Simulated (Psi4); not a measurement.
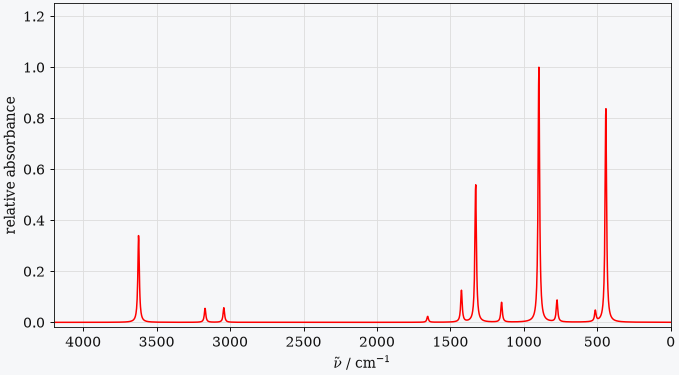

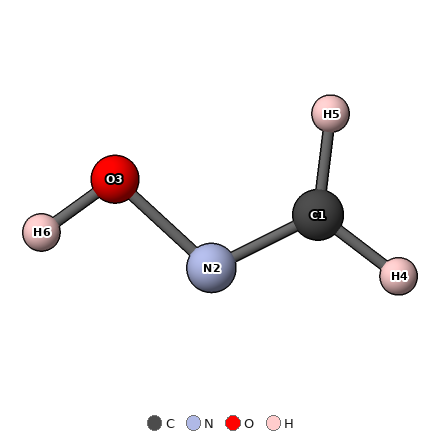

Infrared spectrum of CH₃NO (formaldoxime), SMILES C=NO. Unscaled harmonic wavenumbers and double-harmonic intensities, BP86/6-31G(d) with Psi4 1.11, at a geometry relaxed at this level, isolated molecule. Modes within 2 cm⁻¹ of each other count as one line, with their intensities summed. Lorentzian lines of 12 cm⁻¹ full width. Close modes add up in the curve.

Question: Which lines are the most intense?

Answer: 897.9 cm⁻¹ (148.0 km/mol), 441.9 cm⁻¹ (125.3 km/mol) and 1328.0 cm⁻¹ (80.4 km/mol).

Question: Which is the highest mode?

Answer: 3622.8 cm⁻¹ (50.5 km/mol).

Question: List the modes.

Answer:
| cm⁻¹ | km/mol |
| --- | --- |
| 441.9 | 125.3 |
| 513.6 | 6.2 |
| 774.3 | 12.8 |
| 897.9 (×2) | 148.0 |
| 1151.7 | 11.4 |
| 1328.0 | 80.4 |
| 1424.9 | 18.3 |
| 1654.9 | 3.5 |
| 3042.4 | 8.5 |
| 3170.2 | 8.1 |
| 3622.8 | 50.5 |

Known limits of this run: double-zeta basis.

The Psi4 run behind this (6 atoms in its input) needed 2.5 min on one thread of Intel Xeon Platinum 8259CL (Skylake/Cascade Lake). The host was shared with other jobs.
